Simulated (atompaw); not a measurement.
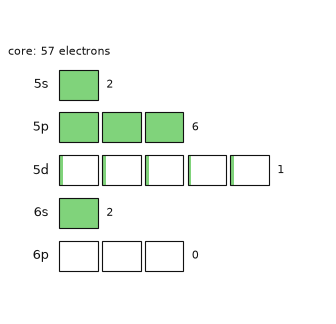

Figure 1. The valence shells of the reference configuration: a box for each of the 2l + 1 orbitals, shaded by the share of the shell that is filled, with the electron count at the right.

**Run report: Er, pseudopotential generation**

- system: erbium (Er, Z = 68), core [Kr] 4d10 4f11, reference valence 5s2 5p6 5d1 6s2 6p0, valence charge 11.
- method: PAW (atompaw) potential, LDA (PW92), scalar-relativistic, made with atompaw 4.2.0.5

### The input
```
Er 68
LDA-PW scalarrelativistic loggrid 2001 logderivrange -6 5 276
6 6 5 4 0 0
6 1 0
5 2 1
4 3 11
0 0 0
c
c
c
c
v
v
c
c
c
v
v
c
c
v
c
2
2.80 2.70 2.50 2.70
n
n
y
0.45
n
custom polynom vanderbiltortho besselshape
3 1 vpsmatchnc
2.00
1.95
2.05
2.80
2.80
2.80
```

The lines that ask for output files, and the closing END, are left off the end of the input.

Hardware: 1 CPU thread, shared host.

Launched with:
```bash
atompaw < Er.input > Er.log
```

### Output
```
 Completed calculations for Er (AE)

 Exchange-correlation type: LDA, Perdew-Wang correlation

 Radial integration grid is logarithmic
 r0 =   9.9947729E-05 h =   6.7964456E-03   n =      2001 rmax =   8.0000000E+01

 Scalar relativistic calculation

 AEatom converged in  63 iterations
   nz     =  68.00
   delta  =       5.295229142612E-16

 All Electron Orbital energies:
  n  l      occupancy      energy
  1  0      2.0000000E+00 -4.2138341E+03
  2  0      2.0000000E+00 -7.0843170E+02
  3  0      2.0000000E+00 -1.5915393E+02
  4  0      2.0000000E+00 -3.1793354E+01
  5  0      2.0000000E+00 -4.1273137E+00
  6  0      2.0000000E+00 -3.3493932E-01
  2  1      6.0000000E+00 -6.2687419E+02
  3  1      6.0000000E+00 -1.3434866E+02
  4  1      6.0000000E+00 -2.3621767E+01
  5  1      6.0000000E+00 -2.1958475E+00
  6  1      0.0000000E+00 -1.0209907E-01
  3  2      1.0000000E+01 -1.0324068E+02
  4  2      1.0000000E+01 -1.2674504E+01
  5  2      1.0000000E+00 -1.6560794E-01
  4  3      1.1000000E+01 -7.1128605E-01

 Total energy
   Total                    :   -26155.86529672298639

 ---
 Completed calculations for Er (SC)

 Exchange-correlation type: LDA, Perdew-Wang correlation

 Radial integration grid is logarithmic
 r0 =   9.9947729E-05 h =   6.7964456E-03   n =      2001 rmax =   8.0000000E+01

 Scalar relativistic calculation

 SCatom converged in   4 iterations
   nz     =  68.00
   delta  =       1.270770006024E-16

 Valence Electron Orbital energies:
  n  l      occupancy      energy
   5  0      2.0000000E+00 -4.1273137E+00
   6  0      2.0000000E+00 -3.3493932E-01
   5  1      6.0000000E+00 -2.1958475E+00
   6  1      0.0000000E+00 -1.0209906E-01
   5  2      1.0000000E+00 -1.6560794E-01

 Total energy
   Total                    :   -26155.86529672312463
   Valence                  :     -601.68490307291222

 PAW parameters:
       lmax =            2
         rc =    2.8048346615884769
        irc =         1508
   rc_shape =    2.7111181019884247
    rc_vloc =    2.5158164188887557
    rc_core =    2.7111181019884247
   Vloc: VPS match (norm-conservation) with l= 3;e=   1.0000E+00
   Projector type: polynomial pseudization + Vanderbilt ortho.
   Bessel compensation charge shape zeroed at   2.7111E+00

 Number of basis functions     6
 No.   n  nodes  l      Energy         Cp coeff         Occ
  1    5    4    0   -0.4127314E+01 -0.8916270E+00  0.2000000E+01
  2    6    5    0   -0.3349393E+00 -0.7145301E+01  0.2000000E+01
  3    5    3    1   -0.2195848E+01  0.4840971E+00  0.6000000E+01
  4    6    4    1   -0.1020991E+00  0.4338869E+02  0.0000000E+00
  5    5    2    2   -0.1656079E+00 -0.4934743E+03  0.1000000E+01
  6  999    3    2    0.4500000E+00 -0.8210797E+01  0.0000000E+00

 Eigenvalues of overlap operator (in the basis of projectors):
    1        4.40461406E-01
    2        4.51078093E-01
    3        6.95415729E-01
    4        1.52172702E+01
    5        5.47658151E+03
    6        4.51377149E+04

 Orbital leakage outside PAW augmentation regions
   orb  is_core?  %out_of_sphere
   1 0    T           0.00
   2 0    T          -0.00
   3 0    T          -0.00
   4 0    T           0.00
   5 0    F           0.28
   6 0    F          75.49
   2 1    T          -0.00
   3 1    T          -0.00
   4 1    T           0.00
   5 1    F           1.91
   6 1    F          93.71
   3 2    T           0.00
   4 2    T           0.00
   5 2    F          41.44
   4 3    T           0.38

 Summary of PAW energies
   Total valence energy     :   -601.68490103199531
   Smooth energy            :    -38.60245159220449
   One center               :   -563.08244943979082
   Smooth kinetic           :     23.63492584666961
   Vloc energy              :    -54.52357913251871
   Smooth exch-corr         :    -11.62629083201204
   One-center xc            :   -526.32545981335818
```

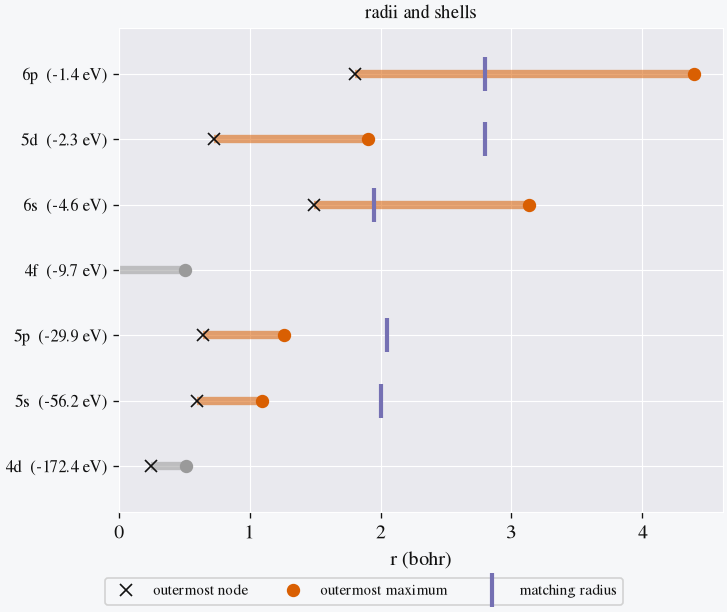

Figure 2. Outer shells of the all-electron reference atom: each bar runs from the outermost node (or the nucleus) to the outermost maximum of u(r); the tick is the radius chosen for the pseudo-wave. Shells without a tick have no pseudo-wave of their own. Levels, nodes and maxima are from ld1.x, scalar-relativistic.

- Radii against the shells: 5s: 2.00 bohr, outside the maximum; 5p: 2.05 bohr, outside the maximum; 6s: 1.95 bohr, between node and maximum; 5d: 2.80 bohr, outside the maximum; 6p: 2.80 bohr, between node and maximum.

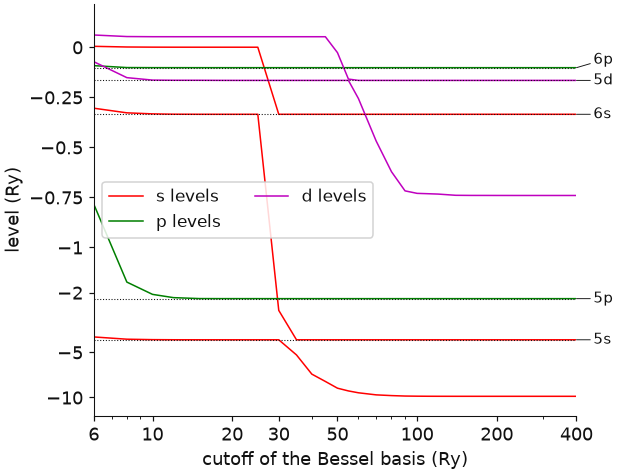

Figure 3. The pseudo-atom Hamiltonian at the reference potential is diagonalised in spherical Bessel functions (20 bohr box) up to the cutoff. Curves: the lowest levels of each channel that holds a bound state. Dotted lines: the all-electron valence levels.

- Ghost states: below the valence levels: s at -133.7 eV, d at -10.1 eV. A ghost is a state of the pseudo-atom that lies below a valence level of its channel, or is bound in a channel without one, and matches no all-electron valence level; bound levels above the valence ones can be real empty states. In Ry: s -9.82, d -0.74.
- All-electron valence levels: 5s: -4.1 Ry; 6s: -0.33 Ry; 5p: -2.20 Ry; 6p: -0.10 Ry; 5d: -0.17 Ry.
- Onset of the ghost: the lowest s curve lies clearly below the lowest valence level of its channel from about 35 Ry on and ends at -9.82 Ry.

### Results in brief

- outcome: generated, with a ghost state
- cutoffs needed: 18 Ry and 30 Ry (the cutoffs, on a coarse ladder, from which the occupation-weighted sum of valence levels, in a spherical-Bessel basis at the reference potential, stays within 10 and 1 mRy of its value at 400 Ry); ghost states and empty shells don't enter this sum
- ghost test: ghost states below the valence levels: s at -133.7 eV, d at -10.1 eV (spherical-Bessel basis up to 400 Ry, 20 bohr box)
- lowest eigenvalue of the overlap operator S in a Bessel basis (separate test): 0.31 (s channel)
- overlap eigenvalues printed by atompaw (projector basis): 0.44, 0.451, 0.695, 15.2, 5.48e+03, 4.51e+04
- share of each valence orbital outside the PAW sphere: 5s 0 %, 6s 75 %, 5p 2 %, 6p 94 %, 5d 41 %
- range over which the phases arctan(r u′/u) at the test radius agree within 0.05 rad (a looser test near the poles than one of phase shifts): s: over the whole range computed; p: up to about 0.5 Ry; d: not judged, the stored energies step over a narrow level
- valence energy, all-electron and PAW: −601.6849 and −601.6849 Ry
- wall time: 75 s

### Notes

The potential has a bound ghost state, so it can't be used as it stands. The scattering phases part by more than π/2 and stay apart in p from about 1.8 Ry: a level there is either far displaced or one that only the pseudo-atom has. The open f shell is frozen into the core, so the potential fits one valence alone and carries no f magnetism.
